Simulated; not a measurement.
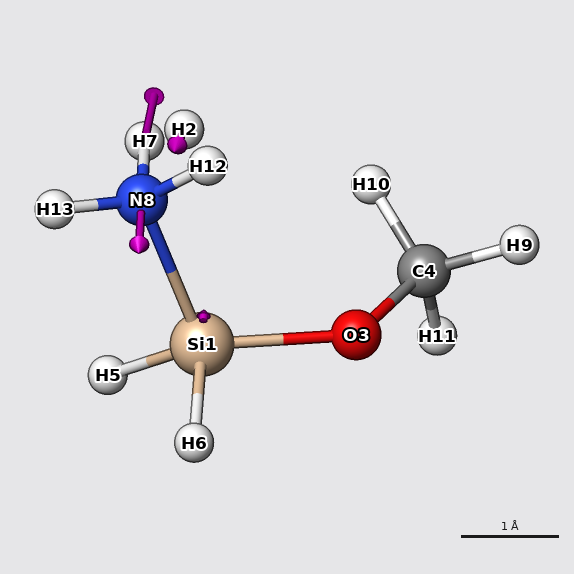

Arrows show the forces on the atoms, 0.6 Å of arrow for 1 eV/Å; forces under a tenth of the largest aren't drawn. Level of theory: PBE0-D4/def2-SVP.

> On which atom is the force largest, and how large is it?

On H7: 1.72 eV/Å.

> Which bond do the forces act along most?

H7–N8, now 1.090 Å: the forces push its atoms apart, so a first step downhill lengthens it.

List the force components in the frame of the picture (x right, y up, z towards the viewer), in eV/Å.

```tsv
atom	Fx	Fy	Fz
Si1	0.01	0.20	−0.15
H2	−0.12	−0.27	0.59
O3	0.00	0.00	0.00
C4	0.00	0.01	0.00
H5	0.00	0.00	−0.01
H6	−0.01	0.00	0.00
H7	0.16	0.77	−1.53
N8	−0.04	−0.71	1.08
H9	−0.01	0.00	0.00
H10	0.00	−0.01	0.00
H11	0.00	0.00	−0.01
H12	0.00	0.01	0.00
H13	−0.01	0.00	0.01
```

Cost: the PBE0-D4/def2-SVP run behind this (13 atoms in its input) took 64 s (wall time) on 4 threads of Arm Neoverse V2. The host was shared, and the program was a development build.
